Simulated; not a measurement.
## Nudged elastic band, with input and output: BNH$_{3}$F$_{3}$

BNH$_{3}$F$_{3}$, computed with RKS PBE-D4/cc-pVDZ.

One setting was made poor on purpose. It belongs to a series of runs on one base structure; here: band between the two ends. Figures and captions count atoms from 1; the log counts them from 0 in places.

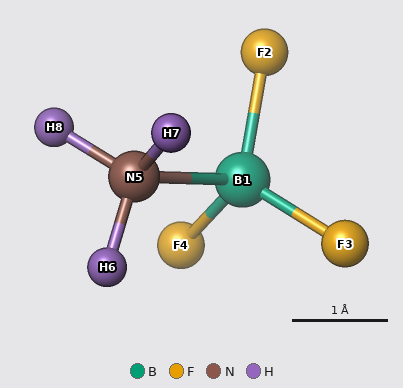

Figure 1. The input geometry (ball-and-stick view, seen at a tilt; atoms are numbered from 1 in the order of the input). Bond lengths as drawn: B–F 1.39 Å, B–N 1.69 Å and H–N 1.03 Å.

### Key numbers

| quantity | value |
| --- | --- |
| outcome | converged |
| highest image above the start | 1.285 eV |
| highest image above the end | 0.179 eV |
| hardware | 2 threads of AMD EPYC (Zen 5), 64 GiB of memory available, shared host |
| wall time | 35 s (CPU time 67 s) |
| peak memory | 0.14 GiB |

### Notes

A deliberately poor setting: loose force. Whether the highest image is a saddle point, and of what order, was not checked.

### The input
```yaml
crystal:
  periodic: [false, false, false]
  atoms:
    - { symbol: B, position_ang: [0.024586, -0.12231, 0.167633] }
    - { symbol: F, position_ang: [0.198018, 0.694652, 1.276551] }
    - { symbol: F, position_ang: [1.086184, -0.114378, -0.726801] }
    - { symbol: F, position_ang: [-1.228626, -0.035209, -0.423085] }
    - { symbol: "N", position_ang: [0.055807, -1.687167, 0.813692] }
    - { symbol: H, position_ang: [-0.10614, -2.390118, 0.077972] }
    - { symbol: H, position_ang: [0.968081, -1.884315, 1.250214] }
    - { symbol: H, position_ang: [-0.67431, -1.800657, 1.531823] }
basis:
  gaussian: { orbitals: cc-pVDZ }
hamiltonian:
  xc: pbe
  dispersion: d4
neb:
  order_check: false
  images: 7
  f_tol: 0.2
  max_iterations: 60
  final_atoms:
    - { symbol: B, position_ang: [0.09345553, -0.5858363, -0.3065428] }
    - { symbol: F, position_ang: [-0.39068633, 0.2878121, 2.15860356] }
    - { symbol: F, position_ang: [1.18592827, 0.15608811, -0.54983324] }
    - { symbol: F, position_ang: [-1.0775229, -0.22822321, -0.85786732] }
    - { symbol: "N", position_ang: [0.18086667, -1.75626366, 0.51126903] }
    - { symbol: H, position_ang: [-0.56861496, -2.44934049, 0.46873315] }
    - { symbol: H, position_ang: [1.09839102, -2.16606377, 0.6959632] }
    - { symbol: H, position_ang: [-0.19821729, -0.59767478, 1.84767341] }
  initial_path:
    images:
      - { positions_ang: [[0.024586, -0.12231, 0.167633], [0.198018, 0.694652, 1.276551], [1.086184, -0.114378, -0.726801], [-1.228626, -0.035209, -0.423085], [0.055807, -1.687167, 0.813692], [-0.10614, -2.390118, 0.077972], [0.968081, -1.884315, 1.250214], [-0.67431, -1.800657, 1.531823]] }
      - { positions_ang: [[0.00500431, -0.09639333, 0.11918726], [0.14362672, 0.52920464, 1.36808958], [1.08321594, -0.08212382, -0.72278645], [-1.22367465, -0.04956589, -0.48247682], [0.07156167, -1.70241498, 0.76211711], [-0.17299575, -2.42899121, 0.08656144], [0.90361227, -1.89866737, 1.304071], [-0.4867505, -1.61055003, 1.53323586]] }
      - { positions_ang: [[-0.01457738, -0.07047666, 0.07074153], [0.08923543, 0.36375729, 1.45962817], [1.08024788, -0.04986965, -0.71877191], [-1.2187233, -0.06392279, -0.54186863], [0.08731634, -1.71766296, 0.71054222], [-0.23985151, -2.46786443, 0.09515088], [0.83914354, -1.91301974, 1.35792801], [-0.299191, -1.42044306, 1.53464873]] }
      - { positions_ang: [[-0.03415907, -0.04455999, 0.02229579], [0.03484415, 0.19830993, 1.55116675], [1.07727983, -0.01761547, -0.71475736], [-1.21377195, -0.07827968, -0.60126045], [0.103071, -1.73291095, 0.65896734], [-0.30670726, -2.50673764, 0.10374032], [0.7746748, -1.92737211, 1.41178501], [-0.11163149, -1.23033609, 1.53606159]] }
      - { positions_ang: [[-0.05374077, -0.01864332, -0.02614995], [-0.01954714, 0.03286257, 1.64270533], [1.07431177, 0.0146387, -0.71074282], [-1.2088206, -0.09263658, -0.66065226], [0.11882567, -1.74815893, 0.60739245], [-0.37356302, -2.54561085, 0.11232976], [0.71020607, -1.94172448, 1.46564202], [0.07592801, -1.04022912, 1.53747446]] }
      - { positions_ang: [[-0.01694169, -0.16044156, -0.09624816], [-0.11233194, 0.09659996, 1.77167989], [1.10221589, 0.05000105, -0.67051542], [-1.17599617, -0.12653324, -0.70995603], [0.13433592, -1.75018511, 0.58336159], [-0.422326, -2.52154326, 0.20143061], [0.80725231, -1.99780931, 1.27322232], [0.00739168, -0.92959053, 1.6150242]] }
      - { positions_ang: [[0.01985738, -0.30223981, -0.16634637], [-0.20511674, 0.16033734, 1.90065445], [1.13012002, 0.0853634, -0.63028803], [-1.14317175, -0.16042989, -0.75925979], [0.14984617, -1.75221129, 0.55933074], [-0.47108899, -2.49747567, 0.29053146], [0.90429855, -2.05389413, 1.08080261], [-0.06114464, -0.81895195, 1.69257394]] }
      - { positions_ang: [[0.05665646, -0.44403805, -0.23644458], [-0.29790153, 0.22407472, 2.029629], [1.15802414, 0.12072576, -0.59006063], [-1.11034733, -0.19432655, -0.80856356], [0.16535642, -1.75423747, 0.53529988], [-0.51985198, -2.47340808, 0.37963231], [1.00134478, -2.10997895, 0.88838291], [-0.12968096, -0.70831337, 1.77012368]] }
      - { positions_ang: [[0.09345553, -0.5858363, -0.3065428], [-0.39068633, 0.2878121, 2.15860356], [1.18592827, 0.15608811, -0.54983324], [-1.0775229, -0.22822321, -0.85786732], [0.18086667, -1.75626366, 0.51126903], [-0.56861496, -2.44934049, 0.46873315], [1.09839102, -2.16606377, 0.6959632], [-0.19821729, -0.59767478, 1.84767341]] }
```

Launched with:
```bash
dft run input.yaml --threads 2 --pin off --max-ram 3072MiB --backend cpu --events-out ev --progress --plain --runs-dir out
```

### What the program printed
```
Engine: dft, x86_64-unknown-linux-gnu
Functional definition: PBE
  parameter kappa = 0.804
  parameter beta = 0.06672455060314922
  exchange = pbe_x(kappa = kappa, mu = beta*pi^2/3)
  correlation = pbe_c(beta = beta)
934 factors; their error is unknown
mean field evaluation 1: about -10354.5235 eV, gradient 6.3e1 eV
mean field evaluation 2: about -10344.7985 eV, gradient 9.6e1 eV
mean field evaluation 4: about -10361.1416 eV, gradient 1.5e0 eV
mean field evaluation 8: about -10361.1395 eV, gradient 1.5e-2 eV
mean field evaluation 16: about -10361.0917 eV, gradient 2.9e-5 eV
mean field -10361.09165671 eV, -380.7630953840 hartree, gradient 2.9e-5 eV, S^2 0.000000; 0 other end points of the search recorded, 0 dependent functions left out
the calculation of the forces begins
reference -10361.09168524 eV, -380.7630964323 hartree; 21, 21 occupied and 64, 64 virtual orbitals, 934 factors
934 factors; their error is unknown
mean field evaluation 32: about -10359.9861 eV, gradient 1.6e-4 eV
mean field -10359.98613855 eV, -380.7224683409 hartree, gradient 2.9e-5 eV, S^2 0.000000; 0 other end points of the search recorded, 0 dependent functions left out
[... from here on the field's lines of each further geometry are left out, up to the last ...]
NEB iter   1: max|band force component| = 6.623e0 eV/Å  barrier→ = 4.9877 eV  barrier← = 3.8818 eV  Δτ_max = 0.1992 Å  (237 SCF iters)
NEB iter   2: max|band force component| = 4.006e0 eV/Å  barrier→ = 3.2907 eV  barrier← = 2.1848 eV  Δτ_max = 0.1997 Å  (233 SCF iters)
NEB iter   3: max|band force component| = 3.168e0 eV/Å  barrier→ = 1.6317 eV  barrier← = 0.5258 eV  Δτ_max = 0.1964 Å  (216 SCF iters)
NEB iter   4: max|band force component| = 2.084e0 eV/Å  barrier→ = 1.4069 eV  barrier← = 0.3010 eV  Δτ_max = 0.1873 Å  (209 SCF iters)
NEB iter   5: max|band force component| = 9.359e-1 eV/Å  barrier→ = 1.2822 eV  barrier← = 0.1763 eV  Δτ_max = 0.1562 Å  (203 SCF iters)
NEB iter   6: max|band force component| = 5.645e-1 eV/Å  barrier→ = 1.2819 eV  barrier← = 0.1760 eV  Δτ_max = 0.1478 Å  (191 SCF iters)
NEB iter   7: max|band force component| = 5.693e-1 eV/Å  barrier→ = 1.3046 eV  barrier← = 0.1987 eV  Δτ_max = 0.0752 Å  (209 SCF iters)
NEB iter   8: max|band force component| = 5.110e-1 eV/Å  barrier→ = 1.3067 eV  barrier← = 0.2008 eV  Δτ_max = 0.0756 Å  (193 SCF iters)
NEB iter   9: max|band force component| = 2.929e-1 eV/Å  barrier→ = 1.2882 eV  barrier← = 0.1823 eV  CI = image 6  Δτ_max = 0.0463 Å  (191 SCF iters)
NEB iter  10: max|band force component| = 2.180e-1 eV/Å  barrier→ = 1.2872 eV  barrier← = 0.1813 eV  CI = image 6  Δτ_max = 0.0174 Å  (188 SCF iters)
the calculation of the forces begins
reference -10359.93643098 eV, -380.7206416212 hartree; 21, 21 occupied and 64, 64 virtual orbitals, 934 factors
934 factors; their error is unknown
mean field -10359.80714515 eV, -380.7158904546 hartree, gradient 1.8e-5 eV, S^2 0.000000; 1 other end points of the search recorded, 0 dependent functions left out
the calculation of the forces begins
reference -10359.80717371 eV, -380.7158915043 hartree; 21, 21 occupied and 64, 64 virtual orbitals, 934 factors
NEB iter  11: max|band force component| = 1.572e-1 eV/Å  barrier→ = 1.2846 eV  barrier← = 0.1787 eV  CI = image 6  Δτ_max = 0.0000 Å  (370 SCF iters)
```

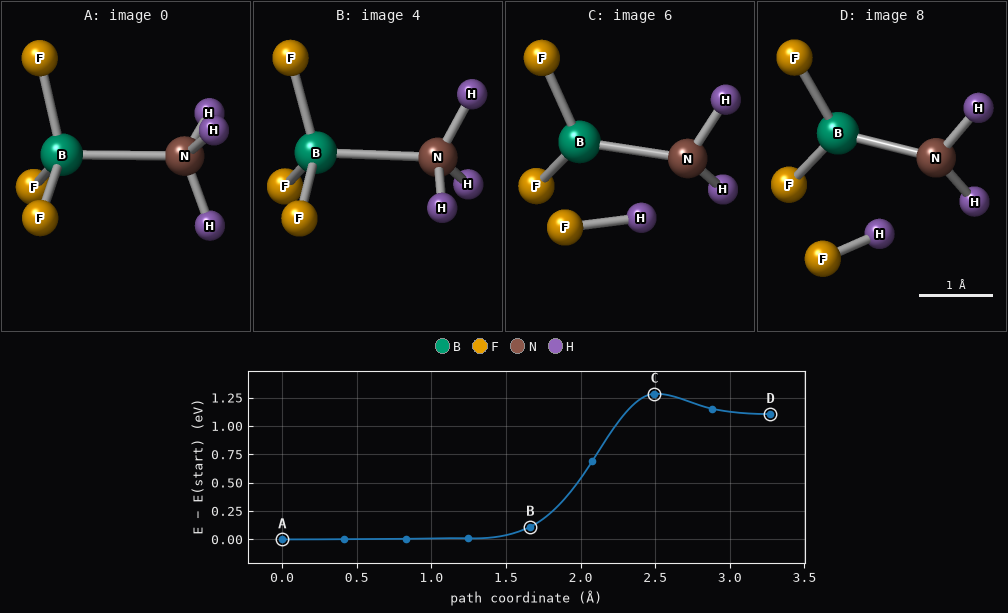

Figure 2. Images of the last band (counted from 0; ball-and-stick, seen at a tilt) above the energy along the path; the line is a cubic interpolation that uses the forces. The highest image is number 6, 1.285 eV above the start and 0.179 eV above the end (the climbing image); the end lies 1.106 eV above the start. The path is 3.27 Å long. The band converged in 11 iterations.

```
Total energy: -10359.91276925 eV, -380.7197720688 hartree
Atom 0 at     0.034633    -0.421514    -0.026733 Å, force    -0.001727    -0.067682     0.025273 eV/Å
Atom 1 at    -0.290711     0.275013     1.626123 Å, force    -0.026910     0.154013    -0.010624 eV/Å
Atom 2 at     1.186798     0.170467    -0.419016 Å, force     0.015319     0.021665     0.011829 eV/Å
Atom 3 at    -1.100226    -0.178528    -0.722898 Å, force    -0.021405     0.019307    -0.001985 eV/Å
Atom 4 at     0.137473    -1.754914     0.691127 Å, force     0.029013    -0.015723    -0.017294 eV/Å
Atom 5 at    -0.564963    -2.455223     0.431104 Å, force    -0.012309     0.015708     0.011128 eV/Å
Atom 6 at     1.072612    -2.174927     0.697235 Å, force     0.013233    -0.015686    -0.013803 eV/Å
Atom 7 at    -0.152017    -0.799876     1.691057 Å, force     0.004785    -0.111602    -0.004524 eV/Å
Dipole moment:     0.098406    -0.782044     0.175391 e Å
this run last wrote the band of iteration 11 to [file]
```

### The last band as extended XYZ (Å, eV, eV/Å)
```
8
Properties=species:S:1:pos:R:3:forces:R:3 image=0 energy=-10361.19730
B     0.0246   -0.1223    0.1676    0.0003  -0.0037   0.0027
F     0.1980    0.6947    1.2766   -0.0003  -0.0019  -0.0042
F     1.0862   -0.1144   -0.7268   -0.0034   0.0003   0.0020
F    -1.2286   -0.0352   -0.4231    0.0036   0.0003   0.0016
N     0.0558   -1.6872    0.8137    0.0002  -0.0091   0.0045
H    -0.1061   -2.3901    0.0780    0.0031   0.0110   0.0120
H     0.9681   -1.8843    1.2502   -0.0151   0.0026  -0.0066
H    -0.6743   -1.8007    1.5318    0.0116   0.0006  -0.0120
8
Properties=species:S:1:pos:R:3:forces:R:3 image=1 energy=-10361.19541
B     0.0208   -0.1237    0.1661   -0.0005  -0.0011   0.0005
F     0.0561    0.6996    1.2836    0.0026   0.0002  -0.0002
F     1.1587   -0.0673   -0.6275   -0.0011  -0.0008  -0.0019
F    -1.1753   -0.0885   -0.5382   -0.0009   0.0012   0.0021
N     0.0597   -1.6884    0.8165   -0.0007   0.0005   0.0033
H    -0.2907   -2.3744    0.1329    0.0032  -0.0011  -0.0014
H     1.0216   -1.9514    1.0737   -0.0019   0.0019   0.0026
H    -0.5273   -1.7455    1.6609   -0.0006  -0.0007  -0.0050
8
Properties=species:S:1:pos:R:3:forces:R:3 image=2 energy=-10361.19197
B     0.0114   -0.1259    0.1625    0.0002  -0.0023  -0.0016
F    -0.0924    0.7018    1.2731    0.0028  -0.0008   0.0010
F     1.2112   -0.0133   -0.5287   -0.0022   0.0006  -0.0018
F    -1.1181   -0.1478   -0.6461   -0.0004   0.0019   0.0027
N     0.0687   -1.6903    0.8228    0.0038  -0.0036  -0.0169
H    -0.4533   -2.3489    0.2278    0.0049  -0.0001  -0.0002
H     1.0434   -2.0148    0.8925    0.0010   0.0015   0.0034
H    -0.3473   -1.7003    1.7642   -0.0100   0.0026   0.0134
8
Properties=species:S:1:pos:R:3:forces:R:3 image=3 energy=-10361.18754
B     0.0005   -0.1260    0.1597   -0.0103  -0.0094  -0.0074
F    -0.2376    0.7204    1.2328    0.0030  -0.0330   0.0207
F     1.2498    0.0286   -0.4300    0.0063   0.0137  -0.0037
F    -1.0511   -0.2179   -0.7454    0.0012   0.0089   0.0037
N     0.0763   -1.6868    0.8405    0.0052   0.0037  -0.0146
H    -0.5915   -2.2998    0.3527   -0.0021  -0.0211   0.0089
H     1.0243   -2.0671    0.7121    0.0028  -0.0164   0.0100
H    -0.1470   -1.6909    1.8457   -0.0060   0.0537  -0.0177
8
Properties=species:S:1:pos:R:3:forces:R:3 image=4 energy=-10361.08621
B    -0.0024   -0.1709    0.1191   -0.0603   0.1658   0.0947
F    -0.2748    0.5416    1.3095    0.0046   0.2469  -0.2261
F     1.2325    0.1157   -0.4319    0.0305  -0.0253  -0.0363
F    -1.0626   -0.1946   -0.7696    0.0132  -0.0313  -0.0260
N     0.1046   -1.7112    0.7865   -0.0561   0.0638   0.0146
H    -0.6042   -2.3815    0.4604   -0.0013   0.0537  -0.0046
H     1.0378   -2.1390    0.7474    0.0339   0.0275  -0.0097
H    -0.1074   -1.3996    1.7466    0.0356  -0.5010   0.1934
8
Properties=species:S:1:pos:R:3:forces:R:3 image=5 energy=-10360.50578
B     0.0079   -0.2757    0.0801   -0.2099   0.7987   0.5589
F    -0.2797    0.3667    1.4482    0.0700   0.4608  -0.9078
F     1.2099    0.1513   -0.4209    0.0366  -0.0344  -0.0344
F    -1.0842   -0.1823   -0.7435   -0.0004  -0.0403  -0.0414
N     0.1184   -1.7297    0.7588   -0.0694   0.1246   0.3339
H    -0.5846   -2.4211    0.4646   -0.0704   0.1694   0.1947
H     1.0532   -2.1569    0.7406   -0.0103   0.1331   0.1651
H    -0.1174   -1.0918    1.6401    0.2539  -1.6119  -0.2690
8
Properties=species:S:1:pos:R:3:forces:R:3 image=6 energy=-10359.91274
B     0.0346   -0.4215   -0.0267   -0.0017  -0.0677   0.0253
F    -0.2907    0.2750    1.6261   -0.0269   0.1540  -0.0106
F     1.1868    0.1705   -0.4190    0.0153   0.0217   0.0118
F    -1.1002   -0.1785   -0.7229   -0.0214   0.0193  -0.0020
N     0.1375   -1.7549    0.6911    0.0290  -0.0157  -0.0173
H    -0.5650   -2.4552    0.4311   -0.0123   0.0157   0.0111
H     1.0726   -2.1749    0.6972    0.0132  -0.0157  -0.0138
H    -0.1520   -0.7999    1.6911    0.0048  -0.1116  -0.0045
8
Properties=species:S:1:pos:R:3:forces:R:3 image=7 energy=-10360.04502
B     0.0674   -0.5392   -0.1749    0.0261  -0.1025  -0.1260
F    -0.3351    0.3149    1.8660   -0.0443   0.0881   0.1964
F     1.1741    0.1751   -0.4428    0.0075   0.0003  -0.0123
F    -1.1012   -0.1910   -0.7409    0.0015  -0.0058  -0.0218
N     0.1676   -1.7785    0.5701    0.0277  -0.0188  -0.0915
H    -0.5622   -2.4804    0.4303   -0.0112  -0.0121  -0.0023
H     1.0948   -2.1966    0.6726    0.0133  -0.0229  -0.0151
H    -0.1818   -0.6436    1.7876   -0.0206   0.0736   0.0726
8
Properties=species:S:1:pos:R:3:forces:R:3 image=8 energy=-10360.09139
B     0.0935   -0.5858   -0.3065    0.0017  -0.0070   0.0034
F    -0.3907    0.2878    2.1586   -0.0004   0.0023  -0.0011
F     1.1859    0.1561   -0.5498    0.0001   0.0012  -0.0007
F    -1.0775   -0.2282   -0.8579   -0.0012   0.0013  -0.0015
N     0.1809   -1.7563    0.5113   -0.0005   0.0047  -0.0016
H    -0.5686   -2.4493    0.4687   -0.0008   0.0005  -0.0005
H     1.0984   -2.1661    0.6960    0.0004   0.0008  -0.0005
H    -0.1982   -0.5977    1.8477    0.0006  -0.0038   0.0026
```
